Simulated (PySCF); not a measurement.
**Hf: atomic calculation**

System: Hf, configuration 1s2 2s2 2p6 3s2 3p6 3d10 4s2 4p6 4d10 4f14 5s2 5p6 5d4, multiplicity 5.
Method: unrestricted CAM-B3LYP, aug-cc-pwCVDZ-PP with ECP60, scalar-relativistic core potential (PySCF).

### Input
```python
from pyscf import gto, scf, dft, mp, cc
mol = gto.M(atom="Hf 0 0 0", charge=0, spin=4, symmetry="D2h",
            basis="aug-cc-pwCVDZ-PP",
            ecp="aug-cc-pwCVDZ-PP")
mf = dft.UKS(mol, xc="CAMB3LYP")
mf.irrep_nelec = {'Ag': (2, 1), 'B1g': (1, 0), 'B2g': (1, 0), 'B3g': (1, 0), 'B1u': (1, 1), 'B2u': (1, 1), 'B3u': (1, 1)}
mf.kernel()
```

The script is an equivalent of what the driver set up; the driver started from orbitals of its own, so the log can be shorter than this script's would be, and it computed the properties (radii, ⟨L²⟩, response) afterwards. It held the occupations shell by shell, which the script's counts by irreducible representation don't always enforce.

Hardware: 1 CPU thread, shared host.

### Log (extracts)
```
damping factor = 0
level_shift factor = 0
DIIS = <class 'pyscf.scf.diis.CDIIS'>
diis_start_cycle = 1
diis_space = 10
diis_damp = 0
SCF conv_tol = 1e-09
SCF conv_tol_grad = None
number electrons alpha = 8  beta = 4
XC functionals = CAMB3LYP
    T. Yanai, D. P. Tew, and N. C. Handy.,  Chem. Phys. Lett. 393, 51 (2004)
cycle= 1 E= -48.225976968359  delta_E= -0.004  |g|= 0.0203  |ddm|= 1.13
cycle= 2 E= -48.2364017526993  delta_E= -0.0104  |g|= 0.0401  |ddm|= 0.372
cycle= 3 E= -48.2437852237166  delta_E= -0.00738  |g|= 0.0489  |ddm|= 0.105
cycle= 4 E= -48.2253151776607  delta_E= 0.0185  |g|= 0.0136  |ddm|= 0.386
cycle= 5 E= -48.2253436238573  delta_E= -2.84e-05  |g|= 0.00597  |ddm|= 0.069
cycle= 6 E= -48.2253187448209  delta_E= 2.49e-05  |g|= 0.00142  |ddm|= 0.0457
cycle= 7 E= -48.2253195087388  delta_E= -7.64e-07  |g|= 0.000163  |ddm|= 0.00782
cycle= 8 E= -48.2253196442897  delta_E= -1.36e-07  |g|= 0.000123  |ddm|= 0.00137
cycle= 9 E= -48.2253196372248  delta_E= 7.06e-09  |g|= 9.61e-06  |ddm|= 0.00114
cycle= 10 E= -48.2253196374869  delta_E= -2.62e-10  |g|= 2.92e-06  |ddm|= 7.76e-05
converged SCF energy = -48.2253196374869  <S^2> = 6.0010752  2S+1 = 5.00043
```

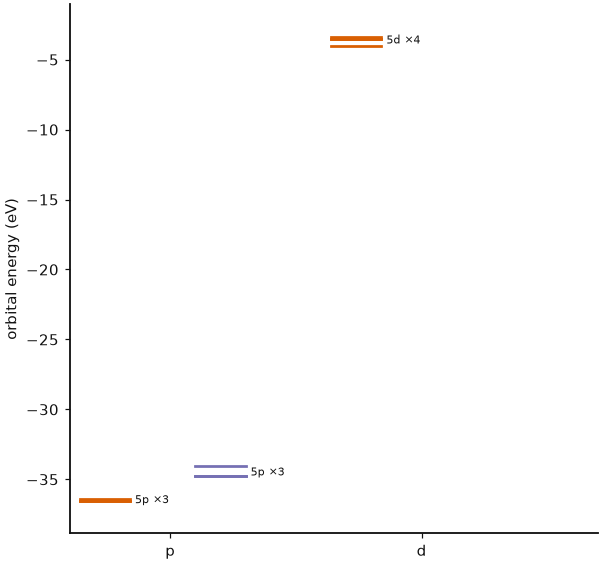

*Orbital energies of the mean field, from the top down to −36.5 eV, by angular momentum, α spin at the left of each column and β at the right; ×n counts the orbitals under one label.*

The highest filled orbital is 5d α at −3.38 eV, the lowest empty one s α at −2.45 eV.

### Results in brief

| quantity | value |
| --- | --- |
| outcome | converged |
| total energy (valence electrons, under a core potential) | −48.225320 hartree |
| ⟨S²⟩ | 6.001 |
| ⟨L²⟩ | 6.01 |
| SCF iterations | 10 |
| CPU time | 37 s (integrals apart) |

### Notes

This is not the ground configuration of the species. Caveats: unstable response matrix: no polarizability.
